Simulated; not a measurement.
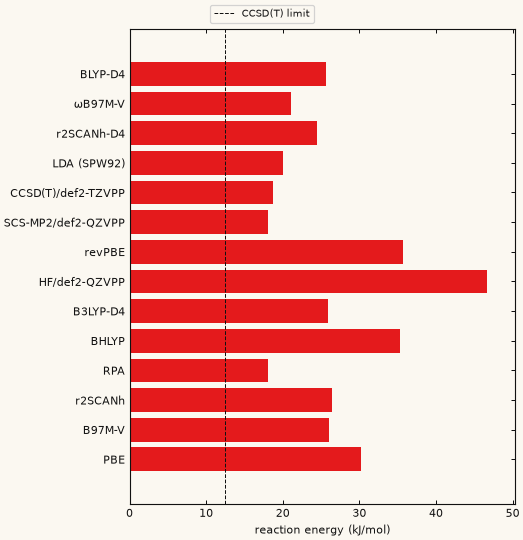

Electronic reaction energy of C₂H₂F₄ (FCC(F)(F)F) + CHF₃ (FC(F)F) → C₃H₂F₆ (FCC(F)(F)C(F)(F)F) + HF (F) (SMILES in brackets) at several levels (functionals in def2-TZVPP unless a basis is named), isolated molecules at PBE0-D4 triple-zeta geometries, minima by their frequencies, no zero-point or thermal terms. The line is frozen-core CCSD(T) at the basis limit (MP2 extrapolated from triple and quadruple zeta, plus CCSD(T) less MP2 in a smaller set). RPA holds a correlation term that converges slowly with the basis, so part of the distance to the limit is basis error. No dispersion term is added to revPBE, BHLYP, r2SCANh and PBE. The distance of CCSD(T)/def2-TZVPP and SCS-MP2/def2-QZVPP to the limit includes basis error. The limit lies 6.2 kJ/mol from CCSD(T)/def2-TZVPP, so the line itself is uncertain by a part of that.

**What range do the values span, the line included?**

From 12.5 kJ/mol (CCSD(T) limit) to 46.6 kJ/mol (HF/def2-QZVPP).

**Give the values.**

```
             level  kJ/mol  less CCSD(T) limit
           BLYP-D4    25.6                13.1
           ωB97M-V    21.1                 8.6
        r2SCANh-D4    24.5                12.0
       LDA (SPW92)    20.0                 7.5
CCSD(T)/def2-TZVPP    18.7                 6.2
SCS-MP2/def2-QZVPP    18.0                 5.5
            revPBE    35.7                23.2
     HF/def2-QZVPP    46.6                34.1
          B3LYP-D4    25.9                13.4
             BHLYP    35.3                22.8
               RPA    18.0                 5.5
           r2SCANh    26.4                13.9
            B97M-V    26.1                13.6
               PBE    30.2                17.7
     CCSD(T) limit    12.5                 0.0
```

Caveats: one conformer of each flexible molecule.
